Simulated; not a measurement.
## CsTa$_{3}$O$_{5}$: geometry relaxation (part 1 of 2)

The run: geometry relaxation of CsTa$_{3}$O$_{5}$ (9 atoms in the cell). Method and program: DFT PBE, scalar-relativistic, plane waves, PAW, no spin polarisation.

The structure was made by a generator, so it may or may not be a known phase.

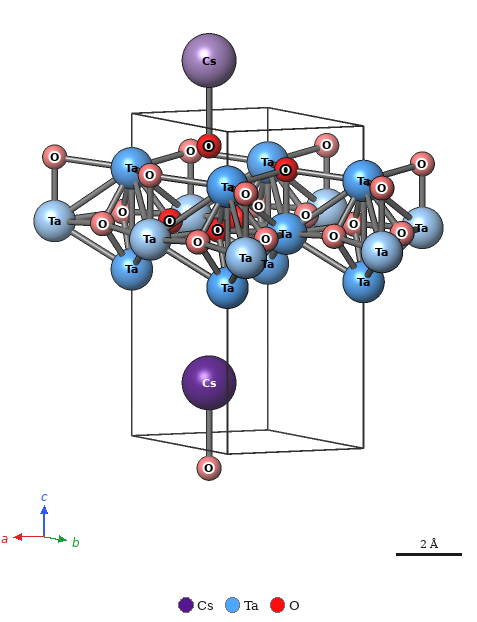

The structure as given in the input (ball-and-stick view of the cell of the calculation, seen at an oblique angle; neighbours outside the cell are drawn fainter). An atom can appear more than once, as a periodic image.

## Input file
```yaml
crystal:
  lattice:
    - [4.3535341649, 0.0, 0.0]
    - [-2.1767670824, 3.770271183, 0.0]
    - [0.0, 0.0, 10.2109002135]
  atoms:
    - { symbol: Cs, position: [0.6666666667, 0.3333333333, 0.1771044453] }
    - { symbol: Ta, position: [0.3333333333, 0.6666666667, 0.6531545137] }
    - { symbol: Ta, position: [0.0, 0.0, 0.8296895216] }
    - { symbol: Ta, position: [0.0, 0.0, 0.5162655381] }
    - { symbol: O, position: [0.6666666667, 0.3333333333, 0.9120845228] }
    - { symbol: O, position: [0.8336738224, 0.1663261776, 0.6734301713] }
    - { symbol: O, position: [0.8336738224, 0.6673476448, 0.6734301713] }
    - { symbol: O, position: [0.3326523552, 0.1663261776, 0.6734301713] }
    - { symbol: O, position: [0.3333333333, 0.6666666667, 0.8514519347] }
basis:
  ecutwfc: 420
kpoints:
  mp_grid: { grid: [12, 12, 4] }
hamiltonian:
  xc: pbe
scf:
  occupations: { method: gaussian, width: 0.1 }
output:
  forces: true
  stress: true
  eigenvalues: true
  write_density: true
  write_potential: true
  elf: true
  volumetric_format: npy
relax:
  adjacent_minimum: "off"
  f_tol: 0.01
  max_steps: 80
  cell: { stress_tol: 0.05 }
```

Run on 1 thread of Intel Xeon (Sapphire Rapids), 16 GiB of memory available, shared host.

Launched with:
```bash
dft run input.yaml --threads 1 --pin off --max-ram 2560MiB --backend cpu --events-out ev --progress --plain --runs-dir out
```

## The program's output
```
Engine: dft, x86_64-unknown-linux-gnu
Pseudopotentials: kind: paw
Pseudopotential: Cs, paw, valence charge 9, recommended cutoff 420 eV (normal), Cs.paw
Pseudopotential: Ta, paw, valence charge 13, recommended cutoff 420 eV (normal), Ta.paw
Pseudopotential: O, paw, valence charge 6, recommended cutoff 420 eV (normal), O.paw
Functional definition: PBE
  parameter kappa = 0.804
  parameter beta = 0.06672455060314922
  exchange = pbe_x(kappa = kappa, mu = beta*pi^2/3)
  correlation = pbe_c(beta = beta)
Crystal: 9 atoms, lattice volume = 167.602 Å³
Basis set: ecut = 420 eV, 3305 PW (Γ), exchange–correlation on 60×60×144 points (8 copies of the dense FFT grid, shifted against one another)
Bands: 48, of which v1, the nominal top of the filled ones, is band 39 counted from 1 (38 counted from 0)
Symmetry: 6 space group operations
Space group: P3m1 (ITA 156), of the structure as read, at distance tolerance 5.5e-5 Å
k-points: 69 of 576 (time reversal used)
Non-local potential: Cs, projectors of the file, l = 0: 3, l = 1: 2, l = 2: 2, l = 3: 2
Non-local potential: Ta, projectors of the file, l = 0: 3, l = 1: 2, l = 2: 2, l = 3: 1
Non-local potential: O, projectors of the file, l = 0: 2, l = 1: 2, l = 2: 1
PAW form: soft (Blöchl's): semilocal exchange-correlation on the pseudo side does not see the compensation charge
PAW one-centre angular grid: Cs, 194 points (default); XC on 64 Gauss nodes
PAW one-centre angular grid: Ta, 590 points (default); XC on 64 Gauss nodes
PAW one-centre angular grid: O, 110 points (default); XC on 64 Gauss nodes
Initial density: superposition of atomic densities (neutral atoms: chi_scale 0, normalization atom), corrected by the library's trained network
Initial wavefunctions: pseudopotential atomic-orbital guess
Functional: x = pbe(κ = 0.804, μ = 0.2195149727645171), c = pbe(β = 0.06672455060314922)
SCF iter   1: F=—  HF=-38300.555978 eV  |F-HF|=—  |Δ(HF+E_count)|=         —  Δρ=1.74e-2  dr2=1.94e0  ethr=1.77e-3  ⟨swp⟩=6.5  Hψ=14186  notcnv=0
preconditioner: auto → LDOS  [metal: Δε(μ)=0.016 eV  Ē_g=9.406 eV  σ=0.100 eV  W_gap=0.09  n_scr=36 (ndim 8)  ℏωp=20.5 eV  f_vac=0.091  D(μ)=4.85/eV (n_scr^D=36)  β→1.0]
SCF iter   2: F=—  HF=-38300.501642 eV  |F-HF|=—  |Δ(HF+E_count)|=   5.43e-2  Δρ=1.83e-2  dr2=1.35e0  ethr=1.77e-3  ⟨swp⟩=3.1  Hψ=5869  notcnv=0  defer=214
SCF iter   3: F=—  HF=-38300.361110 eV  |F-HF|=—  |Δ(HF+E_count)|=   1.41e-1  Δρ=3.88e-3  dr2=8.29e-2  ethr=1.73e-3  ⟨swp⟩=2.1  Hψ=4535  notcnv=0  defer=212
SCF iter   4: F=—  HF=-38300.358126 eV  |F-HF|=—  |Δ(HF+E_count)|=   2.98e-3  Δρ=2.24e-3  dr2=3.15e-2  ethr=1.06e-4  ⟨swp⟩=1.8  Hψ=4066  notcnv=0  defer=201
SCF iter   5: F=—  HF=-38300.356222 eV  |F-HF|=—  |Δ(HF+E_count)|=   1.90e-3  Δρ=1.40e-3  dr2=8.65e-3  ethr=4.03e-5  ⟨swp⟩=2.1  Hψ=3450  notcnv=0  defer=201
SCF iter   6: F=—  HF=-38300.356310 eV  |F-HF|=—  |Δ(HF+E_count)|=   8.87e-5  Δρ=7.56e-4  dr2=3.37e-3  ethr=1.11e-5  ⟨swp⟩=2.2  Hψ=4054  notcnv=0  defer=201
SCF iter   7: F=—  HF=-38300.356237 eV  |F-HF|=—  |Δ(HF+E_count)|=   7.35e-5  Δρ=3.00e-4  dr2=3.33e-4  ethr=4.32e-6  ⟨swp⟩=2.0  Hψ=3567  notcnv=0  defer=201
SCF iter   8: F=—  HF=-38300.356241 eV  |F-HF|=—  |Δ(HF+E_count)|=   3.84e-6  Δρ=8.90e-5  dr2=2.50e-5  ethr=4.27e-7  ⟨swp⟩=2.2  Hψ=4527  notcnv=0  defer=201
SCF iter   9: F=—  HF=-38300.356460 eV  |F-HF|=—  |Δ(HF+E_count)|=   2.20e-4  Δρ=3.38e-5  dr2=4.37e-6  ethr=3.20e-8  ⟨swp⟩=2.0  Hψ=4809  notcnv=0  defer=201
SCF iter  10: F=—  HF=-38300.356461 eV  |F-HF|=—  |Δ(HF+E_count)|=   7.20e-7  Δρ=1.25e-5  dr2=8.19e-7  ethr=5.60e-9  ⟨swp⟩=2.0  Hψ=4682  notcnv=0  defer=201
SCF iter  11: F=—  HF=-38300.356461 eV  |F-HF|=—  |Δ(HF+E_count)|=   1.33e-7  Δρ=5.74e-6  dr2=1.58e-7  ethr=1.05e-9  ⟨swp⟩=2.0  Hψ=4593  notcnv=0  defer=201
SCF iter  12: F=-38300.356461 eV  HF=-38300.356461 eV  |F-HF|=3.77e-8  |Δ(HF+E_count)|=   9.02e-9  Δρ=2.92e-6  dr2=5.92e-8  ethr=1.28e-10  ⟨swp⟩=18.9  Hψ=24757  notcnv=0
SCF 1 converged in 12 iterations: F = -38300.356461 eV  dr2 = 5.92e-8
  greatest PAW one-centre occupation: 0.999 electrons in one spin orbital (limit 2), on the Ta atom at site 3 (counted from 0), in its partial waves of l = 0
relax step   1: F+E_penalty+E_count = -38300.35646099 eV  Δ(F+E_penalty+E_count) = +0.000e0 eV  max|allowed force component| = 5.784e-2 eV/Å  Δτ_max = 0.0000 Å  P = -0.029 GPa  Ω = 167.602 Å³  (12 SCF iters, dr2 threshold 1.00e-7 eV, accepted)
Crystal: 9 atoms, lattice volume = 167.953 Å³
Basis set: ecut = 420 eV, 3329 PW (Γ), exchange–correlation on 60×60×144 points (8 copies of the dense FFT grid, shifted against one another)
Initial density: handed on by an earlier stage of this run
Initial wavefunctions: those handed on with the density
iter 1 solved again at ethr=2.00e-5 eV; its pass at ethr=3.10e-3 eV (dr2=1.56e-2 eV) is discarded
SCF iter   1: F=—  HF=-38300.356861 eV  |F-HF|=—  |Δ(HF+E_count)|=         —  Δρ=1.45e-3  dr2=1.56e-2  ethr=2.00e-5  ⟨swp⟩=2.2  Hψ=15042  notcnv=0
preconditioner: auto → LDOS  [metal: Δε(μ)=0.004 eV  Ē_g=9.373 eV  σ=0.100 eV  W_gap=0.02  n_scr=36 (ndim 8)  ℏωp=20.6 eV  f_vac=0.090  D(μ)=7.42/eV (n_scr^D=50)  β→1.0]
SCF iter   2: F=—  HF=-38300.356199 eV  |F-HF|=—  |Δ(HF+E_count)|=   6.63e-4  Δρ=1.10e-3  dr2=4.33e-3  ethr=1.99e-5  ⟨swp⟩=2.5  Hψ=4594  notcnv=0
SCF iter   3: F=—  HF=-38300.355601 eV  |F-HF|=—  |Δ(HF+E_count)|=   5.98e-4  Δρ=2.45e-4  dr2=2.99e-4  ethr=5.55e-6  ⟨swp⟩=2.3  Hψ=5414  notcnv=0
SCF iter   4: F=—  HF=-38300.355596 eV  |F-HF|=—  |Δ(HF+E_count)|=   4.93e-6  Δρ=1.12e-4  dr2=1.04e-4  ethr=3.83e-7  ⟨swp⟩=1.0  Hψ=3315  notcnv=0
SCF iter   5: F=—  HF=-38300.355793 eV  |F-HF|=—  |Δ(HF+E_count)|=   1.97e-4  Δρ=5.31e-5  dr2=1.36e-5  ethr=1.33e-7  ⟨swp⟩=1.6  Hψ=3355  notcnv=0
SCF iter   6: F=—  HF=-38300.355793 eV  |F-HF|=—  |Δ(HF+E_count)|=   2.19e-7  Δρ=4.02e-5  dr2=5.50e-6  ethr=1.75e-8  ⟨swp⟩=2.0  Hψ=4625  notcnv=0
SCF iter   7: F=—  HF=-38300.355792 eV  |F-HF|=—  |Δ(HF+E_count)|=   3.91e-7  Δρ=1.96e-5  dr2=1.32e-6  ethr=7.05e-9  ⟨swp⟩=2.0  Hψ=4604  notcnv=0
SCF iter   8: F=-38300.355792 eV  HF=-38300.355792 eV  |F-HF|=1.17e-7  |Δ(HF+E_count)|=   7.70e-9  Δρ=8.86e-6  dr2=2.00e-7  ethr=2.68e-10  ⟨swp⟩=9.3  Hψ=25443  notcnv=0
SCF 2 converged in 8 iterations: F = -38300.355792 eV  dr2 = 2.00e-7
relax step   2: F+E_penalty+E_count = -38300.35579223 eV  Δ(F+E_penalty+E_count) = +6.688e-4 eV  max|allowed force component| = 3.314e-2 eV/Å  Δτ_max = 0.0076 Å  P = +0.014 GPa  Ω = 167.953 Å³  energy of the carried Pulay correction = -8.010e-4 eV  (8 SCF iters, dr2 threshold 2.09e-7 eV, accepted)
Crystal: 9 atoms, lattice volume = 167.913 Å³
iter 1 solved again at ethr=1.75e-6 eV; its pass at ethr=3.10e-3 eV (dr2=1.36e-3 eV) is discarded
SCF iter   1: F=—  HF=-38300.355968 eV  |F-HF|=—  |Δ(HF+E_count)|=         —  Δρ=5.90e-4  dr2=1.35e-3  ethr=1.75e-6  ⟨swp⟩=2.0  Hψ=12765  notcnv=0
preconditioner: auto → LDOS  [metal: Δε(μ)=0.030 eV  Ē_g=9.407 eV  σ=0.100 eV  W_gap=0.17  n_scr=36 (ndim 8)  ℏωp=20.6 eV  f_vac=0.090  D(μ)=7.49/eV (n_scr^D=50)  β→1.0]
SCF iter   2: F=—  HF=-38300.355864 eV  |F-HF|=—  |Δ(HF+E_count)|=   1.04e-4  Δρ=2.88e-4  dr2=2.34e-4  ethr=1.73e-6  ⟨swp⟩=2.0  Hψ=4688  notcnv=0
SCF iter   3: F=—  HF=-38300.355839 eV  |F-HF|=—  |Δ(HF+E_count)|=   2.54e-5  Δρ=1.68e-4  dr2=1.34e-4  ethr=3.01e-7  ⟨swp⟩=2.0  Hψ=4761  notcnv=0
SCF iter   4: F=—  HF=-38300.355828 eV  |F-HF|=—  |Δ(HF+E_count)|=   1.05e-5  Δρ=8.90e-5  dr2=3.05e-5  ethr=1.72e-7  ⟨swp⟩=2.0  Hψ=4251  notcnv=0
SCF iter   5: F=—  HF=-38300.356032 eV  |F-HF|=—  |Δ(HF+E_count)|=   2.03e-4  Δρ=4.40e-5  dr2=7.38e-6  ethr=3.91e-8  ⟨swp⟩=2.0  Hψ=4274  notcnv=0
SCF iter   6: F=—  HF=-38300.356031 eV  |F-HF|=—  |Δ(HF+E_count)|=   2.75e-7  Δρ=1.89e-5  dr2=1.10e-6  ethr=9.46e-9  ⟨swp⟩=2.2  Hψ=4439  notcnv=0
SCF iter   7: F=—  HF=-38300.356031 eV  |F-HF|=—  |Δ(HF+E_count)|=   2.30e-8  Δρ=8.63e-6  dr2=2.30e-7  ethr=1.41e-9  ⟨swp⟩=2.1  Hψ=4195  notcnv=0
SCF iter   8: F=-38300.356031 eV  HF=-38300.356031 eV  |F-HF|=3.79e-8  |Δ(HF+E_count)|=   8.53e-9  Δρ=3.78e-6  dr2=5.26e-8  ethr=8.80e-11  ⟨swp⟩=11.2  Hψ=22565  notcnv=0
SCF 3 converged in 8 iterations: F = -38300.356031 eV  dr2 = 5.26e-8
relax step   3: F+E_penalty+E_count = -38300.35603142 eV  Δ(F+E_penalty+E_count) = -2.392e-4 eV  max|allowed force component| = 1.704e-2 eV/Å  Δτ_max = 0.0059 Å  P = -0.000 GPa  Ω = 167.913 Å³  energy of the carried Pulay correction = -7.100e-4 eV  (8 SCF iters, dr2 threshold 6.86e-8 eV, accepted)
Crystal: 9 atoms, lattice volume = 167.760 Å³
iter 1 solved again at ethr=4.74e-6 eV; its pass at ethr=3.10e-3 eV (dr2=3.70e-3 eV) is discarded
SCF iter   1: F=—  HF=-38300.356482 eV  |F-HF|=—  |Δ(HF+E_count)|=         —  Δρ=5.80e-4  dr2=3.68e-3  ethr=4.74e-6  ⟨swp⟩=1.0  Hψ=12596  notcnv=0
preconditioner: auto → LDOS  [metal: Δε(μ)=0.030 eV  Ē_g=9.402 eV  σ=0.100 eV  W_gap=0.17  n_scr=36 (ndim 8)  ℏωp=20.6 eV  f_vac=0.090  D(μ)=7.43/eV (n_scr^D=50)  β→1.0]
SCF iter   2: F=—  HF=-38300.356283 eV  |F-HF|=—  |Δ(HF+E_count)|=   1.98e-4  Δρ=4.05e-4  dr2=8.25e-4  ethr=4.72e-6  ⟨swp⟩=2.0  Hψ=3601  notcnv=0
SCF iter   3: F=—  HF=-38300.356210 eV  |F-HF|=—  |Δ(HF+E_count)|=   7.32e-5  Δρ=2.00e-4  dr2=2.35e-4  ethr=1.06e-6  ⟨swp⟩=2.0  Hψ=5401  notcnv=0
SCF iter   4: F=—  HF=-38300.356199 eV  |F-HF|=—  |Δ(HF+E_count)|=   1.10e-5  Δρ=1.11e-4  dr2=1.48e-4  ethr=3.02e-7  ⟨swp⟩=1.6  Hψ=3363  notcnv=0
SCF iter   5: F=—  HF=-38300.356190 eV  |F-HF|=—  |Δ(HF+E_count)|=   9.33e-6  Δρ=5.01e-5  dr2=1.70e-5  ethr=1.89e-7  ⟨swp⟩=1.0  Hψ=3312  notcnv=0
SCF iter   6: F=—  HF=-38300.356397 eV  |F-HF|=—  |Δ(HF+E_count)|=   2.07e-4  Δρ=2.26e-5  dr2=1.85e-6  ethr=2.18e-8  ⟨swp⟩=2.0  Hψ=4002  notcnv=0
SCF iter   7: F=—  HF=-38300.356397 eV  |F-HF|=—  |Δ(HF+E_count)|=   1.53e-8  Δρ=1.14e-5  dr2=2.89e-7  ethr=2.38e-9  ⟨swp⟩=2.0  Hψ=4481  notcnv=0
SCF iter   8: F=—  HF=-38300.356397 eV  |F-HF|=—  |Δ(HF+E_count)|=   9.68e-9  Δρ=2.68e-6  dr2=2.48e-8  ethr=3.71e-10  ⟨swp⟩=2.0  Hψ=5019  notcnv=0
SCF iter   9: F=-38300.356397 eV  HF=-38300.356397 eV  |F-HF|=3.65e-9  |Δ(HF+E_count)|=   6.61e-9  Δρ=1.25e-6  dr2=7.58e-9  ethr=2.33e-11  ⟨swp⟩=9.4  Hψ=20560  notcnv=0
SCF 4 converged in 9 iterations: F = -38300.356397 eV  dr2 = 7.58e-9
relax step   4: F+E_penalty+E_count = -38300.35639654 eV  Δ(F+E_penalty+E_count) = -3.651e-4 eV  max|allowed force component| = 1.286e-2 eV/Å  Δτ_max = 0.0048 Å  P = +0.003 GPa  Ω = 167.760 Å³  energy of the carried Pulay correction = -3.623e-4 eV  (9 SCF iters, dr2 threshold 1.81e-8 eV, accepted)
Crystal: 9 atoms, lattice volume = 167.814 Å³
iter 1 solved again at ethr=7.83e-7 eV; its pass at ethr=3.10e-3 eV (dr2=6.11e-4 eV) is discarded
SCF iter   1: F=—  HF=-38300.356119 eV  |F-HF|=—  |Δ(HF+E_count)|=         —  Δρ=2.26e-4  dr2=6.06e-4  ethr=7.83e-7  ⟨swp⟩=1.0  Hψ=12582  notcnv=0
preconditioner: auto → LDOS  [metal: Δε(μ)=0.023 eV  Ē_g=9.408 eV  σ=0.100 eV  W_gap=0.13  n_scr=36 (ndim 8)  ℏωp=20.6 eV  f_vac=0.090  D(μ)=7.47/eV (n_scr^D=50)  β→1.0]
SCF iter   2: F=—  HF=-38300.356089 eV  |F-HF|=—  |Δ(HF+E_count)|=   3.01e-5  Δρ=1.64e-4  dr2=1.17e-4  ethr=7.76e-7  ⟨swp⟩=2.0  Hψ=3445  notcnv=0
SCF iter   3: F=—  HF=-38300.356079 eV  |F-HF|=—  |Δ(HF+E_count)|=   9.49e-6  Δρ=7.78e-5  dr2=3.71e-5  ethr=1.50e-7  ⟨swp⟩=2.0  Hψ=5426  notcnv=0
SCF iter   4: F=—  HF=-38300.356281 eV  |F-HF|=—  |Δ(HF+E_count)|=   2.02e-4  Δρ=3.80e-5  dr2=1.74e-5  ethr=4.75e-8  ⟨swp⟩=1.6  Hψ=3370  notcnv=0
SCF iter   5: F=—  HF=-38300.356280 eV  |F-HF|=—  |Δ(HF+E_count)|=   1.40e-6  Δρ=1.73e-5  dr2=2.08e-6  ethr=2.23e-8  ⟨swp⟩=1.0  Hψ=3312  notcnv=0
SCF iter   6: F=—  HF=-38300.356283 eV  |F-HF|=—  |Δ(HF+E_count)|=   3.03e-6  Δρ=8.72e-6  dr2=3.57e-7  ethr=2.67e-9  ⟨swp⟩=2.0  Hψ=3429  notcnv=0
SCF iter   7: F=—  HF=-38300.356283 eV  |F-HF|=—  |Δ(HF+E_count)|=   9.99e-9  Δρ=4.44e-6  dr2=4.40e-8  ethr=4.58e-10  ⟨swp⟩=2.0  Hψ=4231  notcnv=0
SCF iter   8: F=-38300.356283 eV  HF=-38300.356283 eV  |F-HF|=3.73e-9  |Δ(HF+E_count)|=   2.61e-9  Δρ=1.32e-6  dr2=5.98e-9  ethr=1.33e-11  ⟨swp⟩=9.3  Hψ=21136  notcnv=0
SCF 5 converged in 8 iterations: F = -38300.356283 eV  dr2 = 5.98e-9
relax step   5: F+E_penalty+E_count = -38300.35628278 eV  Δ(F+E_penalty+E_count) = +1.138e-4 eV  max|allowed force component| = 4.498e-3 eV/Å  Δτ_max = 0.0020 Å  P = -0.007 GPa  Ω = 167.814 Å³  energy of the carried Pulay correction = -4.838e-4 eV  (8 SCF iters, dr2 threshold 1.03e-8 eV, accepted)
Initial wavefunctions: pseudopotential atomic-orbital guess (no wavefunctions were taken with the density)
iter 1 solved again at ethr=1.74e-7 eV; its pass at ethr=3.10e-3 eV (dr2=1.35e-4 eV) is discarded
SCF iter   1: F=—  HF=-38300.356463 eV  |F-HF|=—  |Δ(HF+E_count)|=         —  Δρ=5.11e-5  dr2=1.37e-7  ethr=1.74e-7  ⟨swp⟩=3.9  Hψ=23271  notcnv=0
preconditioner: auto → LDOS  [metal: Δε(μ)=0.026 eV  Ē_g=9.406 eV  σ=0.100 eV  W_gap=0.15  n_scr=36 (ndim 8)  ℏωp=20.6 eV  f_vac=0.090  D(μ)=7.46/eV (n_scr^D=50)  β→1.0]
SCF iter   2: F=—  HF=-38300.356772 eV  |F-HF|=—  |Δ(HF+E_count)|=   3.09e-4  Δρ=6.56e-6  dr2=5.79e-8  ethr=1.75e-10  ⟨swp⟩=3.0  Hψ=7258  notcnv=0
SCF iter   3: F=—  HF=-38300.356772 eV  |F-HF|=—  |Δ(HF+E_count)|=   2.43e-8  Δρ=3.21e-6  dr2=1.57e-8  ethr=7.42e-11  ⟨swp⟩=2.0  Hψ=5099  notcnv=0
SCF iter   4: F=—  HF=-38300.356772 eV  |F-HF|=—  |Δ(HF+E_count)|=   2.21e-8  Δρ=6.95e-7  dr2=1.74e-9  ethr=2.01e-11  ⟨swp⟩=2.0  Hψ=5048  notcnv=0
SCF iter   5: F=—  HF=-38300.356772 eV  |F-HF|=—  |Δ(HF+E_count)|=  6.69e-10  Δρ=3.22e-7  dr2=8.24e-10  ethr=2.23e-12  ⟨swp⟩=1.8  Hψ=3697  notcnv=0
SCF iter   6: F=—  HF=-38300.356772 eV  |F-HF|=—  |Δ(HF+E_count)|=  2.91e-11  Δρ=2.51e-7  dr2=2.64e-10  ethr=1.06e-12  ⟨swp⟩=1.1  Hψ=3318  notcnv=0
SCF iter   7: F=—  HF=-38300.356772 eV  |F-HF|=—  |Δ(HF+E_count)|=  1.46e-11  Δρ=1.30e-7  dr2=1.19e-10  ethr=1.00e-12  ⟨swp⟩=9.4  Hψ=17755  notcnv=0
SCF iter   8: F=-38300.356772 eV  HF=-38300.356772 eV  |F-HF|=1.46e-11  |Δ(HF+E_count)|=  7.28e-12  Δρ=5.17e-8  dr2=9.85e-12  ethr=1.00e-12  ⟨swp⟩=6.4  Hψ=14621  notcnv=0
SCF 6 converged in 8 iterations: F = -38300.356772 eV  dr2 = 9.85e-12
relax step   6: F+E_penalty+E_count = -38300.35677165 eV  Δ(F+E_penalty+E_count) = -4.889e-4 eV  max|allowed force component| = 4.458e-3 eV/Å  Δτ_max = 0.0000 Å  P = -0.002 GPa  Ω = 167.814 Å³  stress off target by 5.23e-3 GPa  SCF on the basis re-selected at this cell (its energy is not comparable with the rows above)  (8 SCF iters)
```

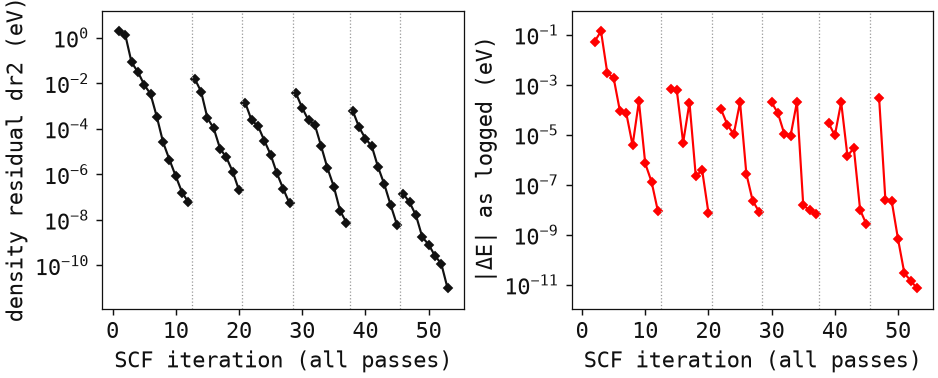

Convergence of the self-consistent field: density residual dr2 and size of the energy change against the SCF iteration. The dotted lines part the SCF passes of the relaxation: geometry steps, rejected trials and re-solves on a re-selected basis. The 6 passes take 8 to 12 iterations each, 53 in all.

Cost: the PBE cell relaxation behind this (9 atoms in its input) took 4.1 min on one thread of Intel Xeon Platinum 8488C (Sapphire Rapids). The machine was shared, and the program was a development build.
